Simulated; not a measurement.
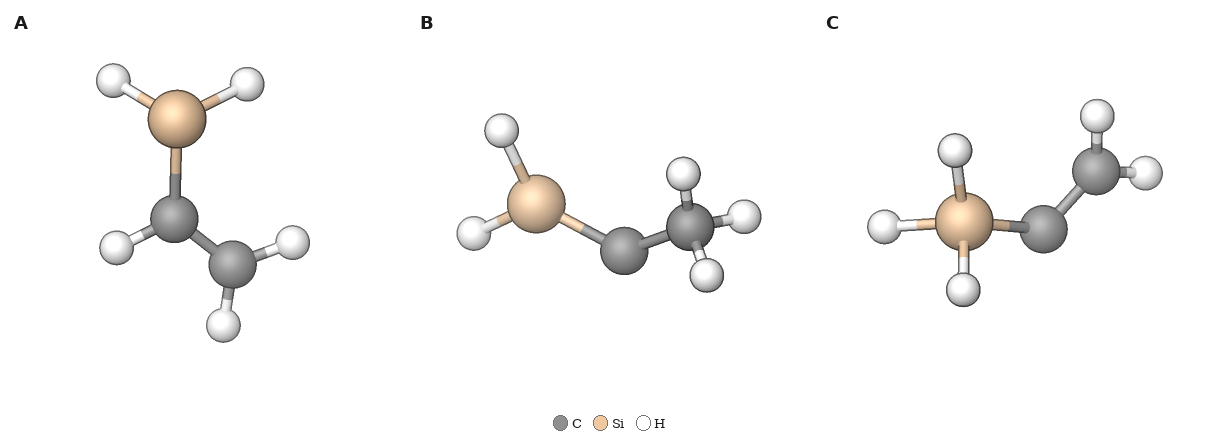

3 stationary structures of one formula. State: charge −1, singlet. Geometries: PBE-D4/def2-SVPD. Electronic energies: PBE-D4/def2-SVPD, without zero-point energy. No frequency run is at hand to confirm each as a minimum. Each is one conformer, not always the lowest.

**Rank them by energy, lowest first.**

A is lowest (C1); C lies 22.2 kcal/mol above it (Cs), B lies 40.4 kcal/mol above it (Cs).

Time and hardware: 3 timed runs behind this (inputs of 8 atoms) took 16 to 29 s of wall time each, on 2 threads of Arm Neoverse V1. The hosts were shared, and the program was a development build.
